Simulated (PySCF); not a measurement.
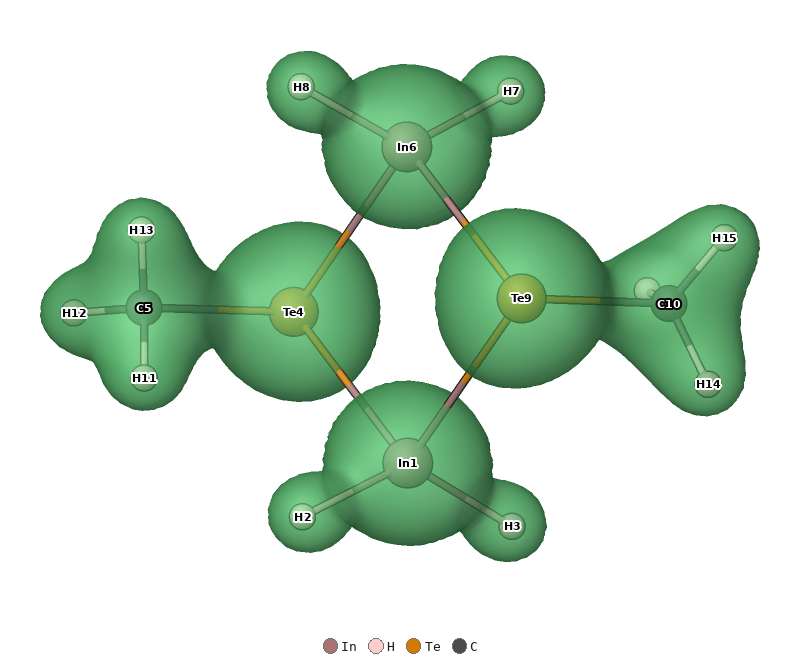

The picture shows: C2H10In2Te2. Isosurface of the electron density at 0.5 e/Å³ (green), seen across its widest extent.

Geometry: PBE0-D3(BJ)/def2-SVP; core potentials replace the inner electrons of In and Te.

Theory: PBE0/def2-SVPD, SCF density, gas phase, scalar-relativistic core potentials on the heavy atoms in PySCF.

Input file:

```
{"job": {"kind": "uv", "xc": "PBE0", "basis": "def2-SVPD", "ip": true, "nstates": 10}, "charge": 0, "multiplicity": 1}
In     1.400226    -1.171382     0.585030
H      0.830580    -2.654733     1.262544
H      2.998485    -0.571818     0.326805
Te    -0.061894    -0.991294    -1.906791
C     -1.534600    -2.486709    -1.357504
In    -1.414156     1.180569    -0.551181
H     -0.872044     2.665172    -1.244612
H     -2.997103     0.543285    -0.284809
Te     0.058918     1.007318     1.934550
C      1.538293     2.476992     1.347811
H     -1.154404    -3.065473    -0.506925
H     -1.689038    -3.138785    -2.225488
H     -2.469876    -1.981650    -1.087155
H      2.479651     2.238470     1.857227
H      1.175166     3.464968     1.656334
H      1.677437     2.451142     0.260552
```

Run with:

```sh
OMP_NUM_THREADS=1 python probes_run.py task.json out
```

Question: Which contacts does the surface bridge?

Answer: At this value the surface falls into four separate pieces. It bridges the sampled C–Te (2.17 Å), C–H (1.10 Å) and In–H (1.73 Å) contacts, where the density stays above the isovalue. It is pinched off along the sampled In–Te (2.89 Å) contacts. On the grid the lowest density along these lines, outside the cores, is 0.73 e/Å³ (C–Te, 2.17 Å), 0.31 e/Å³ (In–Te, 2.89 Å), 1.8 e/Å³ (C–H, 1.10 Å) and 0.68 e/Å³ (In–H, 1.73 Å).

Time and hardware: a run of the TDDFT PBE0/def2-SVPD calculation behind this (16 atoms in its input) needed 4.7 min of wall time on one thread of Intel Xeon 6975P-C, with a peak memory of 1.4 GiB. The host was shared with other jobs, which can slow a run.
